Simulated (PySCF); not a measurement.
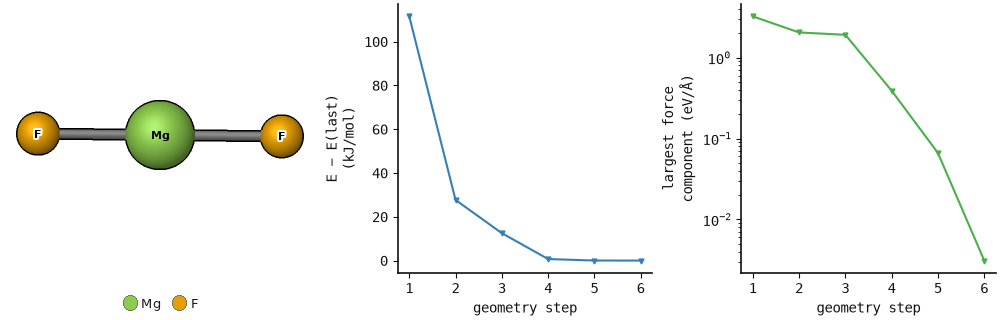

Beside the plot: the molecule at the start.

History of a geometry optimisation. The start has point group D∞h, which is kept. A held symmetry can leave a saddle point.

MgF2 molecule; RKS-based PBE0, Mg def2-TZVP, F def2-TZVP; non-relativistic Hamiltonian; density fitting in PySCF 2.14.0.

Q: How did the optimisation end?

A: The optimisation met its thresholds at geometry 6, counting the start as the first. The energy fell by about 110 kJ/mol from the first step to the last. The largest force component goes from about 3.2 eV/Å at the start to 3 × 10⁻³ eV/Å at the end.

Run time: the PySCF run behind this (3 atoms in its input) took 3.1 s of wall time on 4 threads (processor not recorded).
